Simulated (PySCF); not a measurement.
## NMR shielding calculation, with input and output: C$_{3}$H$_{12}$OSi$_{3}$

The run: NMR shielding calculation of C$_{3}$H$_{12}$OSi$_{3}$. Method and program: GIAO PBE0/pcSseg-1 NMR shielding, non-relativistic, gas phase (PySCF 2.14.0).

The geometry comes from this level: GFN2-xTB. Figures and captions count atoms from 1; the log counts them from 0 in places.

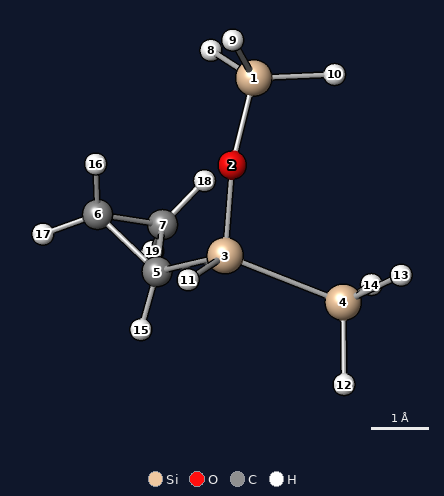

The input geometry (ball-and-stick view, seen at a tilt; atoms are numbered from 1 in the order of the input). Bond lengths as drawn: C–C 1.49 to 1.50 Å, C–H 1.08 Å, C–Si 1.89 Å, H–Si 1.46 to 1.47 Å, O–Si 1.62 to 1.63 Å and Si–Si 2.30 Å.

**Results in brief**

- outcome: converged
- total energy: −1064.623690 hartree
- HOMO: −7.73 eV
- LUMO: −0.31 eV
- dipole moment: 0.95 D
- isotropic shielding, Si: 357.0 to 475.0 ppm
- isotropic shielding, O: 332.5 ppm
- isotropic shielding, C: 183.1 to 184.9 ppm
- isotropic shielding, H: 26.0 to 32.1 ppm
- hardware: 1 CPU thread, shared host
- wall time: 16 s
- peak memory: 0.85 GiB

**Input**
```
{"job": {"kind": "nmr", "xc": "PBE0", "basis": "pcSseg-1"}, "charge": 0, "multiplicity": 1}
Si     2.296153    -1.144295    -0.687037
O      1.043352    -0.181221    -1.021664
Si    -0.201262     0.855706    -0.818383
Si     0.546889     2.645272     0.425156
C     -1.603323    -0.081730     0.037336
C     -1.721095    -1.573947    -0.094934
C     -1.303225    -0.978531     1.207184
H      1.801084    -2.295559     0.069430
H      2.831442    -1.529711    -1.989464
H      3.247662    -0.368925     0.109757
H     -0.606737     1.105264    -2.211635
H     -0.411032     3.755793     0.368477
H      1.826930     3.189406    -0.044548
H      0.742409     2.355550     1.852552
H     -2.546425     0.450563     0.100383
H     -0.972830    -2.087728    -0.679486
H     -2.707036    -2.009282    -0.171860
H     -0.272009    -1.095191     1.508883
H     -2.000748    -1.002185     2.032390
```

The first line tells a small driver script what to run in PySCF; the rest is the geometry in Å.

Command:
```bash
OMP_NUM_THREADS=1 python <driver script> task.json out
```

**The program's output**
```
coarse grid: 16656 points
cycle   1  E = -1064.4522194454  dE =  6.577e-01  |g| = 8.044e-01  |ddm| = 3.887e+00
cycle   2  E = -1064.2307235285  dE =  2.215e-01  |g| = 1.333e+00  |ddm| = 1.868e+00
cycle   3  E = -1064.5713817343  dE = -3.407e-01  |g| = 1.071e-01  |ddm| = 1.394e+00
cycle   4  E = -1064.5732064618  dE = -1.825e-03  |g| = 5.632e-02  |ddm| = 1.496e-01
cycle   5  E = -1064.5739820864  dE = -7.756e-04  |g| = 8.745e-03  |ddm| = 5.561e-02
cycle   6  E = -1064.5739992131  dE = -1.713e-05  |g| = 1.958e-03  |ddm| = 1.268e-02
cycle   7  E = -1064.5740000999  dE = -8.868e-07  |g| = 6.564e-04  |ddm| = 2.919e-03
final grid: 145080 points
cycle   8  E = -1064.6236718129  dE = -3.021e-05  |g| = 9.176e-03  |ddm| = 2.885e-02
cycle   9  E = -1064.6236535906  dE =  1.822e-05  |g| = 1.321e-02  |ddm| = 1.785e-02
cycle  10  E = -1064.6236897653  dE = -3.617e-05  |g| = 1.140e-03  |ddm| = 1.080e-02
cycle  11  E = -1064.6236900102  dE = -2.449e-07  |g| = 2.631e-04  |ddm| = 1.112e-03
cycle  12  E = -1064.6236900244  dE = -1.421e-08  |g| = 4.443e-05  |ddm| = 2.744e-04
cycle  13  E = -1064.6236900248  dE = -4.284e-10  |g| = 1.357e-05  |ddm| = 6.599e-05
```

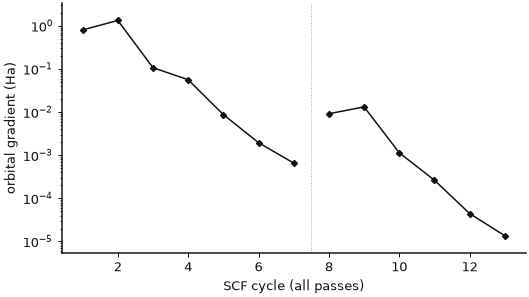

Convergence of the self-consistent field: orbital gradient against the SCF cycle. The dotted line marks the change from a coarse to the final integration grid. The first 7 cycles use a coarse grid, the final grid takes over at cycle 8, and the field converges after 13 cycles in all.

```
converged SCF energy = -1064.6236900248

GIAO shielding tensors (ppm)
atom      isotropic    diamagn.    paramagn.     s11        s22        s33       span
  0 Si     391.838     880.476    -488.638    350.111    359.710    465.694    115.583
  1 O      332.496     400.360     -67.865    237.192    364.875    395.421    158.229
  2 Si     357.020     880.320    -523.300    318.433    354.458    398.170     79.737
  3 Si     474.955     881.183    -406.229    458.509    479.234    487.121     28.611
  4 C      184.917     257.895     -72.978    157.659    170.698    226.393     68.733
  5 C      183.134     254.416     -71.282    157.945    178.820    212.638     54.693
  6 C      183.820     252.179     -68.359    158.616    177.391    215.452     56.836
  7 H       26.737      30.526      -3.789     22.189     26.854     31.168      8.979
  8 H       26.648      28.740      -2.091     22.996     24.448     32.501      9.505
  9 H       26.661      30.037      -3.375     22.940     25.286     31.759      8.818
 10 H       25.994      29.249      -3.255     23.068     23.865     31.048      7.980
 11 H       28.516      29.177      -0.662     25.202     26.086     34.260      9.058
 12 H       28.246      29.269      -1.023     24.734     26.090     33.914      9.180
 13 H       28.234      30.355      -2.121     24.801     27.071     32.828      8.027
 14 H       32.088      32.400      -0.312     25.293     27.935     43.036     17.742
 15 H       31.043      33.189      -2.146     24.260     29.414     39.455     15.195
 16 H       30.930      30.763       0.167     24.777     26.265     41.748     16.971
 17 H       31.389      34.073      -2.683     25.411     29.180     39.577     14.166
 18 H       31.002      31.129      -0.127     25.133     26.274     41.599     16.466
```

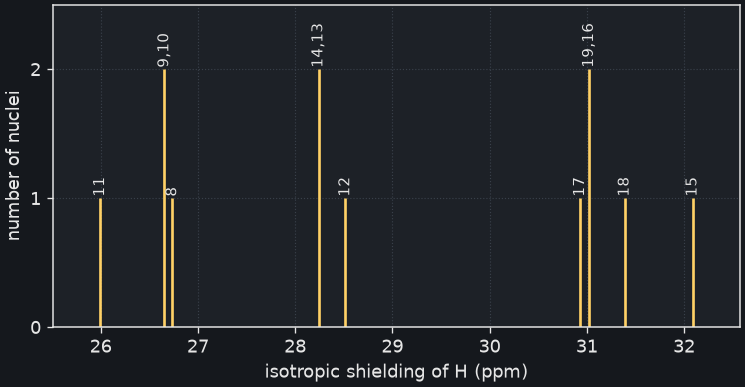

Isotropic shieldings of the hydrogen nuclei in this fixed geometry, labelled by atom number; shielding grows to the right, so chemical shift grows to the left. The least shielded is H11 (26.0 ppm), the most shielded H15 (32.1 ppm).

Hardware used: one thread of AMD EPYC 9R45. The machine was shared with other jobs.
